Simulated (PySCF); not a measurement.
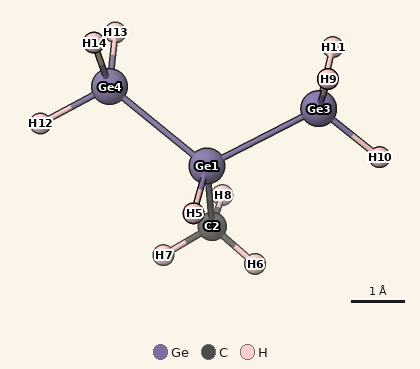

The input geometry (ball-and-stick view, seen at a tilt; atoms are numbered from 1 in the order of the input). Sticks mark near contacts. Bond lengths as drawn: C–Ge 1.99 Å, C–H 1.08 to 1.09 Å, Ge–Ge 2.39 to 2.41 Å and Ge–H 1.48 to 1.56 Å.

Run report: CH$_{10}$Ge$_{3}$, geometry relaxation

- system: CH$_{10}$Ge$_{3}$, SMILES [CH3][GeH]([GeH3])[GeH3]
- method: PBE0-D3(BJ)/def2-SVP geometry optimisation, gas phase (PySCF 2.14.0)

### The input
```
{"job": {"xc": "PBE0", "basis": "def2-SVP", "d3": "d3bj", "grid": 2, "kind": "geom", "shake": 0.01}, "charge": 0, "multiplicity": 1}
Ge     0.418643    -0.416070     0.087931
C     -0.757839    -1.533074    -1.061238
Ge     1.212696     1.475156    -1.175860
Ge    -0.708973     0.172412     2.112559
H      1.597128    -1.254458     0.457741
H     -0.225174    -1.834742    -1.957748
H     -1.060646    -2.420504    -0.521540
H     -1.625972    -0.976006    -1.369636
H      2.429807     2.158393    -0.550751
H      1.651762     1.104793    -2.550378
H      0.226610     2.580993    -1.349555
H     -1.275811    -1.029502     2.846131
H     -1.966662     1.066277     1.907266
H      0.077955     0.891725     3.139487
```

The first line tells a small driver script what to run in PySCF; the rest is the geometry in Å.

Run as:
```bash
OMP_NUM_THREADS=1 python <driver script> task.json out
```

### Output
```
step   0  E = -6273.48889655  max force = 0.023060
step   1  E = -6273.49700198  max force = 0.004349
step   2  E = -6273.49738798  max force = 0.000643
step   3  E = -6273.49742188  max force = 0.000479
step   4  E = -6273.49747619  max force = 0.000671
step   5  E = -6273.49749200  max force = 0.000487
step   6  E = -6273.49750455  max force = 0.000206
optimisation converged
```

### Trajectory as extended XYZ (Å, eV, eV/Å), 7 frames, from step=0 to step=6
```
14
Properties=species:S:1:pos:R:3:forces:R:3 step=0 energy=-170710.32806
Ge    0.4186   -0.4161    0.0879   -0.8034   0.0595  -0.6844
C    -0.7578   -1.5331   -1.0612    0.7200   0.4657   0.4336
Ge    1.2127    1.4752   -1.1759    0.4074   0.0308   0.6645
Ge   -0.7090    0.1724    2.1126   -1.1858   0.1390  -0.2939
H     1.5971   -1.2545    0.4577    0.8109  -0.5087   0.2546
H    -0.2252   -1.8347   -1.9578    0.3438  -0.1337  -0.3605
H    -1.0607   -2.4205   -0.5215   -0.2224  -0.4772   0.3183
H    -1.6260   -0.9760   -1.3696   -0.7083   0.4019  -0.1350
H     2.4298    2.1584   -0.5507    0.2089  -0.0333   0.2754
H     1.6518    1.1048   -2.5504    0.2293  -0.4626  -0.9186
H     0.2266    2.5810   -1.3496   -0.8220   0.5681  -0.0211
H    -1.2758   -1.0295    2.8461   -0.0634  -0.5682   0.0697
H    -1.9667    1.0663    1.9073    0.2002  -0.0658  -0.2430
H     0.0780    0.8917    3.1395    0.8847   0.5845   0.6403
14
Properties=species:S:1:pos:R:3:forces:R:3 step=1 energy=-170710.54862
Ge    0.4337   -0.4763    0.1023    0.1398  -0.0866   0.0637
C    -0.7628   -1.5274   -1.0427   -0.0498  -0.0551  -0.0633
Ge    1.2531    1.4582   -1.1193    0.0186   0.1703  -0.1396
Ge   -0.7555    0.1436    2.1275    0.1084  -0.0797   0.2141
H     1.6588   -1.3615    0.4838   -0.1557   0.1225  -0.0296
H    -0.2366   -1.8355   -1.9583   -0.0058  -0.0008   0.0123
H    -1.1011   -2.4302   -0.5110    0.0123   0.0397  -0.0167
H    -1.6459   -0.9371   -1.3302    0.0311  -0.0045   0.0262
H     2.4712    2.1128   -0.4151   -0.1521  -0.0898  -0.0754
H     1.6890    1.0238   -2.5505   -0.0581   0.0756   0.2236
H     0.1437    2.5408   -1.2667    0.1656  -0.1856   0.0255
H    -1.2967   -1.1299    2.8390    0.0740   0.1815  -0.0999
H    -1.9541    1.0510    1.7911   -0.0141   0.0068  -0.0154
H     0.1636    0.9026    3.1220   -0.1143  -0.0944  -0.1254
14
Properties=species:S:1:pos:R:3:forces:R:3 step=2 energy=-170710.55912
Ge    0.4337   -0.4811    0.1009   -0.0051  -0.0331  -0.0154
C    -0.7631   -1.5323   -1.0484   -0.0005  -0.0087  -0.0177
Ge    1.2478    1.4556   -1.1118   -0.0210   0.0154  -0.0266
Ge   -0.7459    0.1478    2.1243    0.0269   0.0224   0.0146
H     1.6503   -1.3561    0.4846   -0.0076   0.0068   0.0079
H    -0.2376   -1.8404   -1.9640    0.0019   0.0025   0.0049
H    -1.1031   -2.4335   -0.5177   -0.0016   0.0036   0.0012
H    -1.6439   -0.9389   -1.3330    0.0047   0.0062   0.0090
H     2.4491    2.1056   -0.4023    0.0115   0.0015   0.0207
H     1.6894    1.0358   -2.5300    0.0051   0.0061   0.0115
H     0.1417    2.5207   -1.2555   -0.0053  -0.0149   0.0032
H    -1.2845   -1.1093    2.8364   -0.0080  -0.0052   0.0061
H    -1.9438    1.0563    1.7827    0.0016  -0.0018  -0.0067
H     0.1702    0.9046    3.1056   -0.0026  -0.0008  -0.0127
14
Properties=species:S:1:pos:R:3:forces:R:3 step=3 energy=-170710.56004
Ge    0.4333   -0.4869    0.0986   -0.0099  -0.0246  -0.0172
C    -0.7638   -1.5363   -1.0521    0.0022  -0.0016  -0.0027
Ge    1.2440    1.4547   -1.1079   -0.0023   0.0055   0.0051
Ge   -0.7408    0.1508    2.1217    0.0065   0.0124  -0.0023
H     1.6489   -1.3599    0.4853    0.0067  -0.0053   0.0055
H    -0.2382   -1.8440   -1.9676    0.0013   0.0014   0.0012
H    -1.1057   -2.4370   -0.5221   -0.0026  -0.0006   0.0005
H    -1.6429   -0.9399   -1.3351    0.0002   0.0038   0.0021
H     2.4390    2.1056   -0.3871    0.0016   0.0024   0.0108
H     1.6944    1.0440   -2.5244    0.0106   0.0018  -0.0085
H     0.1322    2.5123   -1.2496   -0.0147   0.0026  -0.0013
H    -1.2831   -1.1004    2.8414   -0.0062  -0.0042   0.0079
H    -1.9359    1.0612    1.7754   -0.0012  -0.0002  -0.0023
H     0.1791    0.9107    3.0952    0.0080   0.0066   0.0013
14
Properties=species:S:1:pos:R:3:forces:R:3 step=4 energy=-170710.56152
Ge    0.4322   -0.5051    0.0912   -0.0033  -0.0078  -0.0096
C    -0.7664   -1.5490   -1.0624    0.0018   0.0121   0.0233
Ge    1.2344    1.4528   -1.0955    0.0119  -0.0153   0.0345
Ge   -0.7276    0.1595    2.1141   -0.0225  -0.0016  -0.0225
H     1.6471   -1.3749    0.4854    0.0124  -0.0130  -0.0074
H    -0.2408   -1.8556   -1.9780   -0.0005  -0.0012  -0.0040
H    -1.1142   -2.4489   -0.5350   -0.0007  -0.0038  -0.0017
H    -1.6413   -0.9451   -1.3424   -0.0034  -0.0031  -0.0087
H     2.4073    2.1092   -0.3424   -0.0076   0.0092  -0.0033
H     1.7143    1.0703   -2.5093    0.0102   0.0003  -0.0177
H     0.1046    2.4908   -1.2354   -0.0116   0.0146  -0.0086
H    -1.2797   -1.0733    2.8580    0.0011   0.0012   0.0074
H    -1.9156    1.0757    1.7572   -0.0007  -0.0003   0.0058
H     0.2061    0.9285    3.0661    0.0129   0.0087   0.0126
14
Properties=species:S:1:pos:R:3:forces:R:3 step=5 energy=-170710.56195
Ge    0.4319   -0.5136    0.0876    0.0028   0.0018   0.0014
C    -0.7681   -1.5548   -1.0662   -0.0021   0.0122   0.0178
Ge    1.2311    1.4521   -1.0892    0.0089  -0.0142   0.0250
Ge   -0.7228    0.1631    2.1103   -0.0152  -0.0038  -0.0159
H     1.6468   -1.3836    0.4827    0.0053  -0.0087  -0.0109
H    -0.2428   -1.8613   -1.9821   -0.0006  -0.0024  -0.0035
H    -1.1180   -2.4545   -0.5401    0.0010  -0.0030  -0.0007
H    -1.6416   -0.9488   -1.3461   -0.0025  -0.0040  -0.0078
H     2.3910    2.1151   -0.3217   -0.0080   0.0082  -0.0042
H     1.7275    1.0827   -2.5013    0.0065   0.0000  -0.0089
H     0.0930    2.4814   -1.2333   -0.0044   0.0085  -0.0084
H    -1.2778   -1.0610    2.8666    0.0032   0.0013   0.0044
H    -1.9080    1.0821    1.7515   -0.0010   0.0004   0.0042
H     0.2183    0.9357    3.0531    0.0060   0.0038   0.0074
14
Properties=species:S:1:pos:R:3:forces:R:3 step=6 energy=-170710.56229
Ge    0.4315   -0.5206    0.0843    0.0046   0.0103   0.0106
C    -0.7703   -1.5592   -1.0690   -0.0056   0.0072   0.0020
Ge    1.2291    1.4517   -1.0831    0.0021  -0.0048   0.0025
Ge   -0.7192    0.1656    2.1069   -0.0004  -0.0039  -0.0003
H     1.6467   -1.3920    0.4773   -0.0025  -0.0030  -0.0098
H    -0.2459   -1.8662   -1.9853    0.0001  -0.0025  -0.0005
H    -1.1212   -2.4590   -0.5435    0.0020  -0.0008   0.0012
H    -1.6434   -0.9527   -1.3495   -0.0001  -0.0024  -0.0022
H     2.3733    2.1258   -0.3020   -0.0051   0.0042  -0.0005
H     1.7451    1.0928   -2.4917    0.0025  -0.0014   0.0033
H     0.0833    2.4721   -1.2383    0.0021  -0.0018  -0.0056
H    -1.2746   -1.0512    2.8748    0.0032   0.0004  -0.0004
H    -1.9029    1.0868    1.7487   -0.0002  -0.0005   0.0001
H     0.2288    0.9410    3.0419   -0.0027  -0.0011  -0.0004
```

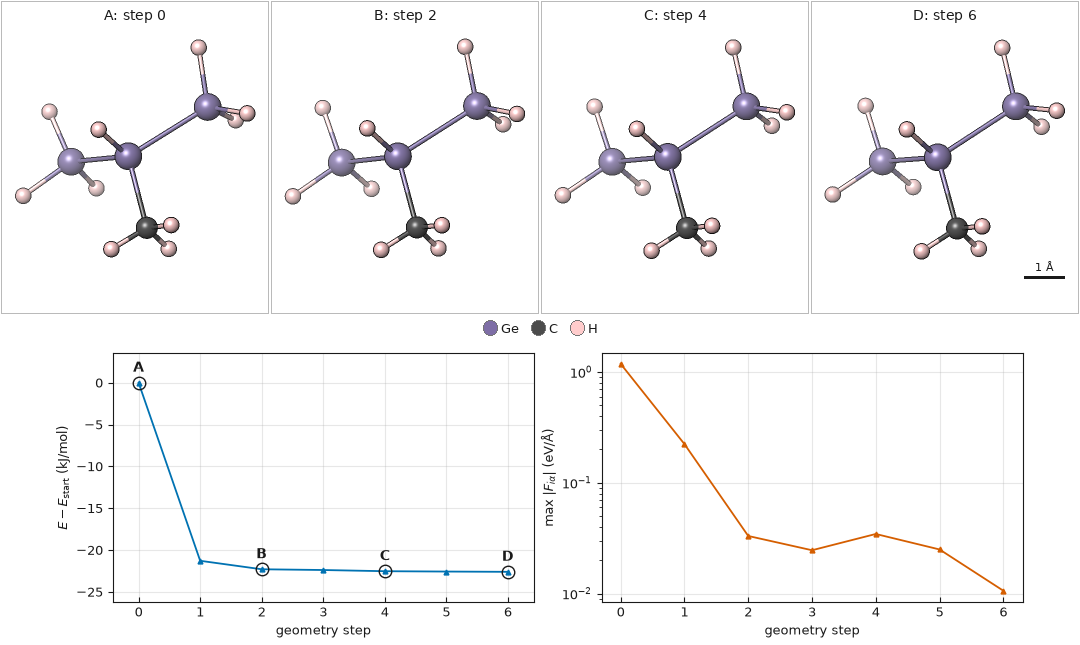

Frames of the relaxation (ball-and-stick view, seen at a tilt) above the curves, on which the letters mark them (steps are counted from 0).

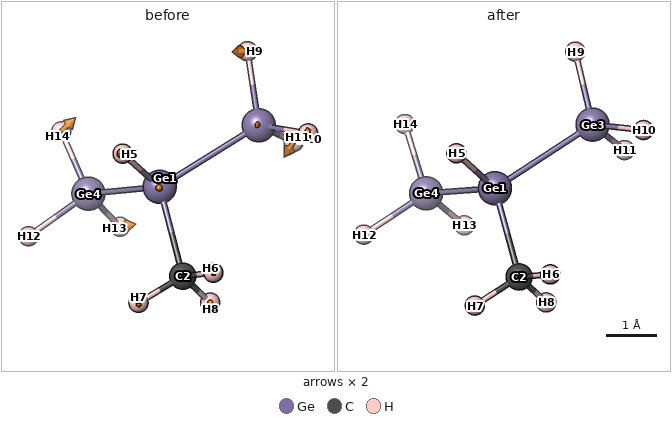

Before (left) and after (right) the relaxation, at one scale (ball-and-stick view, seen at a tilt). The orange arrows give the displacements, magnified 2 times. The largest move after the best rigid fit is that of H14, 0.22 Å. Largest moves by element: H 0.22 Å, Ge 0.07 Å, C 0.02 Å. Among the contacts that change: Ge4–H14 1.480 → 1.541 Å, Ge1–H5 1.493 → 1.546 Å, Ge3–H10 1.490 → 1.542 Å, Ge1–Ge4 2.391 → 2.426 Å. Among the angles that change: Ge1–Ge4–H14 117.2° → 110.9°, H12–Ge4–H13 102.5° → 108.1°, Ge1–Ge3–H11 115.2° → 110.0°. After 6 geometry steps the energy has fallen by 22.6 kJ/mol. Largest force component: 1.2 eV/Å at the start, 0.011 eV/Å at the end. (Atoms are counted from 1 in the order of the input.)

### Results in brief

```csv
quantity,value
outcome,converged
total energy,−6273.497505 hartree
dipole moment,0.93 D
point group,C1
hardware,"1 CPU thread, shared host"
wall time,2.3 min
peak memory,0.83 GiB
```

Hardware: one thread of Arm Neoverse V1. The machine was shared with other jobs.
